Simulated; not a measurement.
## Molecular dynamics of CH6FNSi (part 2 of 2)

Continued. System: CH6FNSi, SMILES NC(F)[SiH3]. Method: RKS PBE-d4/6-31G*. The geometry comes from this level: PBE0-D4/def2-TZVP.

Geometry of the input (Å):
```
N  -0.7093  1.1062  -0.6837
C  0.4555  0.4785  -0.2153
F  1.3098  0.0392  -1.2663
Si 0.0435  -1.0402  0.8587
H  -1.3146  0.4921  -1.2103
H  -0.5336  1.9535  -1.2067
H  1.0509  1.2062  0.3454
H  -0.9423  -1.8721  0.1176
H  -0.5511  -0.5888  2.1424
H  1.2742  -1.8259  1.1211
```

## Trajectory as extended XYZ, continued
```
10
Properties=species:S:1:pos:R:3:forces:R:3 step=6 time_fs=6.0 energy=-13207.70641 temperature=296.1
N    -0.7064    1.1215   -0.6549   -1.6431   1.9157  -3.9262
C     0.4439    0.5398   -0.2066    1.3862  -2.4464   1.2135
F     1.3087    0.0178   -1.2885   -0.1527   0.7173   0.7521
Si    0.0488   -1.0520    0.8571   -0.3865   0.6755   0.4524
H    -1.2825    0.4424   -1.2463    0.7275   0.6765   1.0093
H    -0.4477    1.8799   -1.4371   -0.5933  -1.3216   2.0398
H     0.9897    1.1935    0.5236    0.2693   0.1061  -1.0273
H    -0.8654   -1.9975    0.1737   -0.1760  -0.1217  -0.3882
H    -0.7449   -0.5583    2.0844    0.5455  -0.3117  -0.2974
H     1.3028   -1.8066    1.1693    0.0232   0.1102   0.1721
10
Properties=species:S:1:pos:R:3:forces:R:3 step=7 time_fs=7.0 energy=-13207.66803 temperature=260.5
N    -0.7091    1.1267   -0.6544   -1.3892   1.7240  -4.0146
C     0.4457    0.5447   -0.2015    1.0524  -2.6588   0.8340
F     1.3085    0.0151   -1.2914   -0.2128   0.7865   0.8746
Si    0.0497   -1.0525    0.8578   -0.6048   0.1350   0.1083
H    -1.2757    0.4289   -1.2401    0.7383   0.8331   1.0111
H    -0.4360    1.8739   -1.4544   -0.6970  -1.4008   2.1598
H     0.9828    1.1912    0.5220    0.4883   0.3164  -0.8171
H    -0.8765   -2.0400    0.1587    0.2589   0.3417  -0.0832
H    -0.7626   -0.5620    2.0662    0.5182  -0.2901  -0.2053
H     1.3155   -1.8051    1.1837   -0.1523   0.2131   0.1323
10
Properties=species:S:1:pos:R:3:forces:R:3 step=8 time_fs=8.0 energy=-13207.70967 temperature=298.1
N    -0.7129    1.1332   -0.6567   -0.9029   1.3783  -3.4543
C     0.4484    0.5475   -0.1958    0.6153  -2.7764   0.3972
F     1.3082    0.0129   -1.2938   -0.2687   0.8322   0.9656
Si    0.0505   -1.0530    0.8585   -0.6872  -0.3145  -0.2054
H    -1.2617    0.4235   -1.2241    0.4858   0.7016   0.7746
H    -0.4310    1.8545   -1.4510   -0.6730  -1.1086   1.8890
H     0.9805    1.1919    0.5125    0.7048   0.5317  -0.5488
H    -0.8850   -2.0792    0.1429    0.5849   0.7100   0.1514
H    -0.7754   -0.5686    2.0460    0.4406  -0.2441  -0.0612
H     1.3267   -1.8015    1.1995   -0.2996   0.2898   0.0918
10
Properties=species:S:1:pos:R:3:forces:R:3 step=9 time_fs=9.0 energy=-13207.78425 temperature=364.1
N    -0.7172    1.1406   -0.6613   -0.3112   0.8179  -2.1552
C     0.4515    0.5480   -0.1897    0.1897  -2.7293   0.0063
F     1.3077    0.0111   -1.2957   -0.3235   0.8517   1.0264
Si    0.0509   -1.0536    0.8591   -0.6513  -0.6412  -0.4729
H    -1.2431    0.4247   -1.2008    0.0027   0.2806   0.3285
H    -0.4325    1.8245   -1.4296   -0.4627  -0.3653   1.1054
H     0.9850    1.1977    0.4978    0.8428   0.6662  -0.3218
H    -0.8879   -2.1117    0.1286    0.7934   0.9638   0.3061
H    -0.7839   -0.5775    2.0252    0.3201  -0.1775   0.1212
H     1.3350   -1.7952    1.2161   -0.3999   0.3331   0.0559
10
Properties=species:S:1:pos:R:3:forces:R:3 step=10 time_fs=10.0 energy=-13207.79601 temperature=372.1
N    -0.7218    1.1485   -0.6674    0.1579  -0.1257  -0.0632
C     0.4549    0.5463   -0.1837   -0.1051  -2.4406  -0.2584
F     1.3071    0.0097   -1.2972   -0.3789   0.8408   1.0612
Si    0.0512   -1.0544    0.8596   -0.5391  -0.8422  -0.6836
H    -1.2245    0.4286   -1.1743   -0.6023  -0.3336  -0.2327
H    -0.4384    1.7910   -1.3976    0.0142   0.9182  -0.3329
H     0.9976    1.2099    0.4800    0.8257   0.6316  -0.2257
H    -0.8832   -2.1349    0.1171    0.8978   1.1092   0.3873
H    -0.7894   -0.5881    2.0056    0.1720  -0.0982   0.3192
H     1.3396   -1.7857    1.2333   -0.4422   0.3405   0.0289
10
Properties=species:S:1:pos:R:3:forces:R:3 step=11 time_fs=11.0 energy=-13207.71172 temperature=301.3
N    -0.7262    1.1564   -0.6736    0.3354  -1.3748   2.2632
C     0.4581    0.5427   -0.1778   -0.2052  -1.8929  -0.4005
F     1.3062    0.0087   -1.2981   -0.4318   0.7952   1.0751
Si    0.0513   -1.0555    0.8598   -0.3962  -0.9183  -0.8184
H    -1.2117    0.4294   -1.1500   -1.0880  -0.8373  -0.7029
H    -0.4441    1.7663   -1.3687    0.6477   2.3818  -2.0614
H     1.0181    1.2281    0.4600    0.6270   0.3980  -0.2725
H    -0.8700   -2.1475    0.1094    0.9125   1.1549   0.4021
H    -0.7933   -0.5996    1.9890    0.0208  -0.0192   0.5010
H     1.3399   -1.7729    1.2508   -0.4222   0.3126   0.0143
10
Properties=species:S:1:pos:R:3:forces:R:3 step=12 time_fs=12.0 energy=-13207.69404 temperature=291.6
N    -0.7305    1.1634   -0.6782    0.4756  -2.0906   3.2789
C     0.4611    0.5375   -0.1723   -0.1378  -1.1666  -0.5058
F     1.3052    0.0081   -1.2984   -0.4732   0.7129   1.0706
Si    0.0512   -1.0569    0.8597   -0.2587  -0.8604  -0.8467
H    -1.2092    0.4221   -1.1325   -1.1900  -0.8447  -0.8712
H    -0.4437    1.7643   -1.3596    0.8903   2.8271  -2.7372
H     1.0446    1.2501    0.4374    0.2957   0.0262  -0.3855
H    -0.8480   -2.1490    0.1056    0.8429   1.1006   0.3514
H    -0.7970   -0.6114    1.9772   -0.1037   0.0438   0.6301
H     1.3361   -1.7571    1.2684   -0.3411   0.2518   0.0153
10
Properties=species:S:1:pos:R:3:forces:R:3 step=13 time_fs=13.0 energy=-13207.83275 temperature=411.2
N    -0.7344    1.1689   -0.6805    0.8735  -1.7128   2.2695
C     0.4641    0.5314   -0.1672    0.0058  -0.3961  -0.6687
F     1.3039    0.0079   -1.2982   -0.4959   0.5968   1.0482
Si    0.0510   -1.0586    0.8594   -0.1446  -0.6511  -0.7347
H    -1.2182    0.4067   -1.1232   -0.8731  -0.2874  -0.7272
H    -0.4347    1.7894   -1.3767    0.4050   1.6456  -1.6595
H     1.0739    1.2724    0.4111   -0.0755  -0.3708  -0.4631
H    -0.8179   -2.1400    0.1051    0.6856   0.9347   0.2279
H    -0.8016   -0.6227    1.9714   -0.1744   0.0772   0.6745
H     1.3291   -1.7388    1.2861   -0.2063   0.1639   0.0331
10
Properties=species:S:1:pos:R:3:forces:R:3 step=14 time_fs=14.0 energy=-13207.92412 temperature=495.0
N    -0.7377    1.1732   -0.6813    1.2541  -1.0158   0.5978
C     0.4671    0.5250   -0.1626    0.1304   0.2982  -0.9275
F     1.3023    0.0080   -1.2974   -0.5007   0.4557   1.0066
Si    0.0508   -1.0606    0.8588   -0.0464  -0.2764  -0.4589
H    -1.2355    0.3886   -1.1210   -0.3563   0.5009  -0.4440
H    -0.4218    1.8303   -1.4097   -0.3027  -0.0487  -0.0353
H     1.1026    1.2912    0.3804   -0.4001  -0.6902  -0.4428
H    -0.7812   -2.1220    0.1067    0.4342   0.6410   0.0196
H    -0.8080   -0.6333    1.9721   -0.1778   0.0751   0.6195
H     1.3201   -1.7191    1.3042   -0.0346   0.0601   0.0651
10
Properties=species:S:1:pos:R:3:forces:R:3 step=15 time_fs=15.0 energy=-13207.87016 temperature=450.3
N    -0.7401    1.1768   -0.6817    1.4072  -0.6090  -0.5764
C     0.4701    0.5188   -0.1587    0.1727   0.8351  -1.2586
F     1.3005    0.0083   -1.2962   -0.4901   0.2988   0.9405
Si    0.0506   -1.0626    0.8580    0.0654   0.2545  -0.0205
H    -1.2562    0.3752   -1.1229    0.1196   1.1487  -0.1833
H    -0.4119    1.8708   -1.4430   -0.7716  -1.2726   1.1105
H     1.1274    1.3034    0.3454   -0.6223  -0.8681  -0.3108
H    -0.7403   -2.0979    0.1086    0.0928   0.2154  -0.2795
H    -0.8160   -0.6431    1.9788   -0.1203   0.0415   0.4745
H     1.3108   -1.6987    1.3229    0.1466  -0.0443   0.1036
10
Properties=species:S:1:pos:R:3:forces:R:3 step=16 time_fs=16.0 energy=-13207.76202 temperature=352.9
N    -0.7416    1.1800   -0.6825    1.4150  -0.4546  -1.1067
C     0.4733    0.5133   -0.1559    0.0954   1.1684  -1.6129
F     1.2985    0.0088   -1.2945   -0.4636   0.1334   0.8426
Si    0.0504   -1.0645    0.8573    0.2149   0.8830   0.5380
H    -1.2758    0.3729   -1.1267    0.4294   1.4820  -0.0116
H    -0.4093    1.8991   -1.4657   -0.9546  -1.8883   1.6727
H     1.1462    1.3072    0.3074   -0.7114  -0.8734  -0.0802
H    -0.6986   -2.0718    0.1078   -0.3022  -0.3048  -0.6477
H    -0.8252   -0.6526    1.9899   -0.0247  -0.0125   0.2696
H     1.3028   -1.6787    1.3426    0.3019  -0.1332   0.1362
10
Properties=species:S:1:pos:R:3:forces:R:3 step=17 time_fs=17.0 energy=-13207.70524 temperature=301.0
N    -0.7421    1.1829   -0.6840    1.3939  -0.4048  -1.1404
C     0.4766    0.5087   -0.1543   -0.1237   1.2776  -1.9475
F     1.2962    0.0093   -1.2923   -0.4206  -0.0345   0.7084
Si    0.0503   -1.0662    0.8567    0.3805   1.4764   1.1154
H    -1.2913    0.3847   -1.1305    0.5319   1.4691   0.0594
H    -0.4158    1.9093   -1.4724   -0.9226  -2.0135   1.7966
H     1.1583    1.3027    0.2686   -0.6524  -0.6958   0.2253
H    -0.6597   -2.0485    0.1008   -0.6634  -0.8090  -1.0086
H    -0.8346   -0.6622    2.0037    0.0800  -0.0729   0.0433
H     1.2978   -1.6600    1.3637    0.3964  -0.1926   0.1480
10
Properties=species:S:1:pos:R:3:forces:R:3 step=18 time_fs=18.0 energy=-13207.74188 temperature=334.2
N    -0.7416    1.1855   -0.6863    1.3886  -0.4433  -0.7149
C     0.4798    0.5051   -0.1543   -0.4855   1.1701  -2.2308
F     1.2937    0.0099   -1.2898   -0.3617  -0.1983   0.5407
Si    0.0503   -1.0673    0.8565    0.4885   1.8472   1.5563
H    -1.3017    0.4106   -1.1338    0.4107   1.1189   0.0280
H    -0.4312    1.9003   -1.4620   -0.6981  -1.6769   1.5190
H     1.1642    1.2916    0.2319   -0.4499  -0.3492   0.5734
H    -0.6271   -2.0329    0.0841   -0.8694  -1.1256  -1.2291
H    -0.8433   -0.6725    2.0179    0.1687  -0.1272  -0.1689
H     1.2965   -1.6431    1.3861    0.4081  -0.2156   0.1263
10
Properties=species:S:1:pos:R:3:forces:R:3 step=19 time_fs=19.0 energy=-13207.82624 temperature=408.5
N    -0.7402    1.1879   -0.6892    1.3616  -0.7199   0.2936
C     0.4826    0.5025   -0.1561   -0.9416   0.9040  -2.4332
F     1.2910    0.0103   -1.2870   -0.2905  -0.3496   0.3504
Si    0.0504   -1.0678    0.8568    0.4731   1.8532   1.7167
H    -1.3082    0.4472   -1.1368    0.0672   0.4680  -0.1024
H    -0.4533    1.8752   -1.4369   -0.2416  -0.7683   0.7192
H     1.1657    1.2770    0.2007   -0.1516   0.1022   0.9156
H    -0.6028   -2.0282    0.0557   -0.8385  -1.1196  -1.1855
H    -0.8504   -0.6841    2.0305    0.2252  -0.1662  -0.3409
H     1.2992   -1.6283    1.4098    0.3367  -0.2039   0.0665
10
Properties=species:S:1:pos:R:3:forces:R:3 step=20 time_fs=20.0 energy=-13207.84277 temperature=421.5
N    -0.7379    1.1897   -0.6918    1.2163  -1.4480   1.9542
C     0.4847    0.5006   -0.1599   -1.3693   0.6099  -2.5149
F     1.2882    0.0105   -1.2840   -0.2107  -0.4791   0.1546
Si    0.0508   -1.0677    0.8577    0.3487   1.5097   1.5602
H    -1.3141    0.4884   -1.1408   -0.4166  -0.3399  -0.2884
H    -0.4778    1.8427   -1.4050    0.4584   0.7822  -0.7054
H     1.1658    1.2635    0.1783    0.1289   0.5205   1.1830
H    -0.5865   -2.0341    0.0158   -0.5999  -0.8039  -0.8616
H    -0.8553   -0.6972    2.0398    0.2408  -0.1845  -0.4562
H     1.3051   -1.6154    1.4342    0.2034  -0.1669  -0.0255
```

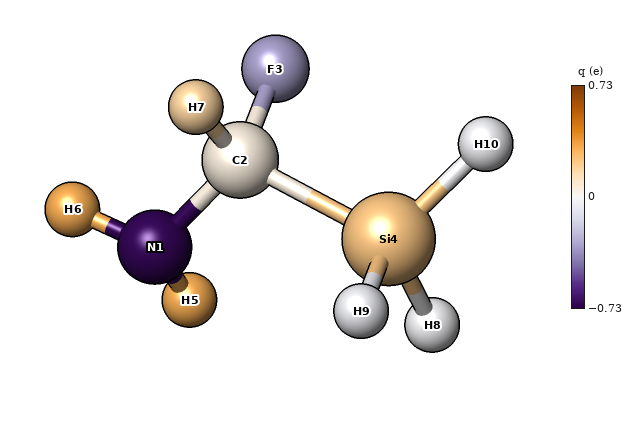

*Mulliken charges, as the colour of each atom (ball-and-stick view, seen at a tilt; atoms are numbered from 1 in the order of the input).*

By element: N −0.69, C +0.05, F −0.31, Si +0.23 and H −0.04 to +0.32 e.

## Summary

```csv
quantity,value
outcome,finished
mean temperature over the second half,376 K
trajectory,"20 steps, 20 fs"
ensemble,nvt_nose_hoover
temperature in the input,700 K
time step,1 fs
potential energy (last step),−13207.8428 eV
mean-field energy (last step),−13207.6775 eV
dispersion energy (last step),−0.1653 eV
SCF solution under orbital rotations (last step),stable
largest force (length of the vector) (last step),2.928 eV/Å
dipole moment (last step),0.70 D
wall time,27 s (CPU time 52 s)
peak memory,0.11 GiB
```

## Remarks

So short a trajectory is not equilibrated. The mean temperature stays far from the 700 K of the thermostat over the second half: the run isn't equilibrated.

Hardware used: 2 threads of Arm Neoverse V1. The host was shared with other jobs. The program was a development build.
